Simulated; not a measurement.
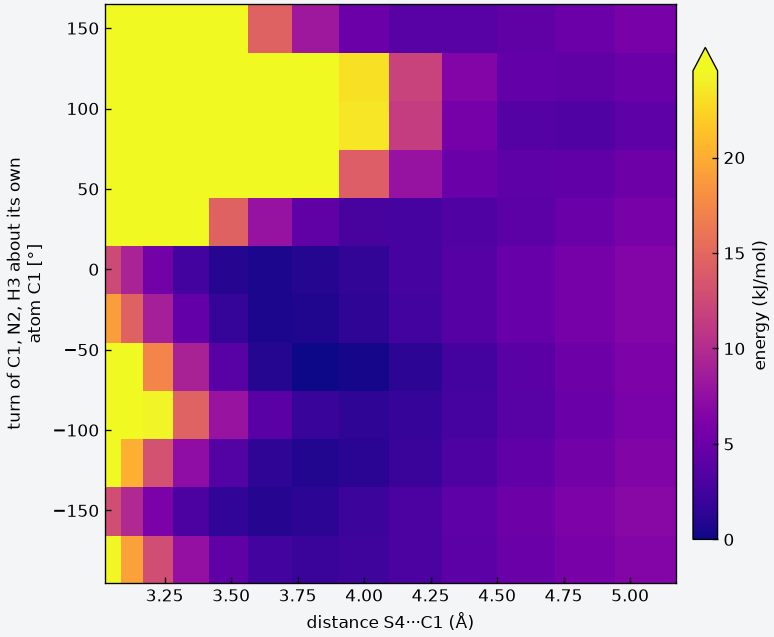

Energy landscape of the pair CHN···CS₂. The turn is about an axis along (−0.04, 1.00, −0.01) in the frame of the relaxed pair, normal to the line between the partners. First axis: distance S4···C1. Second axis: turn of C1, N2, H3 about its own atom C1. The grid has 13 × 12 points. Points are written as (first, second). Energies are in kJ/mol, from the lowest grid point. Energies and slopes of some neighbouring points disagree (a jump in structure or state, or too coarse a mesh). Computed with RKS PBE-D4/def2-SVPD.

Drawn: one coloured cell a grid point, one colour for all values above the top of the scale. 

### Describe this landscape.

The lowest grid point is at (3.815 Å, −60°). Some other grid points that lie below all their computed neighbours, which need not make them true minima: (3.644 Å, 0°) (0.6 kJ/mol higher); (3.815 Å, −120°) (0.8 kJ/mol higher); (4.827 Å, 90°) (3.4 kJ/mol higher). The highest grid point, (3.057 Å, 90°), lies 369 kJ/mol above the lowest. At the highest point the unbonded atoms N2···C5 come to 1.79 Å, against 4.66 Å at the lowest; the sum of their van der Waals radii is about 3.4 Å.

The input of one point:

```yaml
crystal:
  periodic: [false, false, false]
  atoms:
    - { symbol: C, position_ang: [-0.261767, -0.024962, -1.872014] }
    - { symbol: "N", position_ang: [-0.982124, -0.059641, -2.788516] }
    - { symbol: H, position_ang: [0.395003, 0.006966, -1.008501] }
    - { symbol: S, position_ang: [1.730891, 0.076074, 1.379652] }
    - { symbol: C, position_ang: [0.193978, 0.021205, 1.720049] }
    - { symbol: S, position_ang: [-1.33788, -0.033767, 2.037367] }
basis:
  gaussian: { orbitals: def2-SVPD }
hamiltonian:
  xc: pbe
  dispersion: d4
output:
  forces: true
```

Each point was launched as `dft run input.yaml --threads 1 --pin off --max-ram 2560MiB --backend cpu --events-out ev --progress --plain --runs-dir out`. Time for the 156 points that were run: 13 min on 1 thread of Arm Neoverse V1 (shared host).
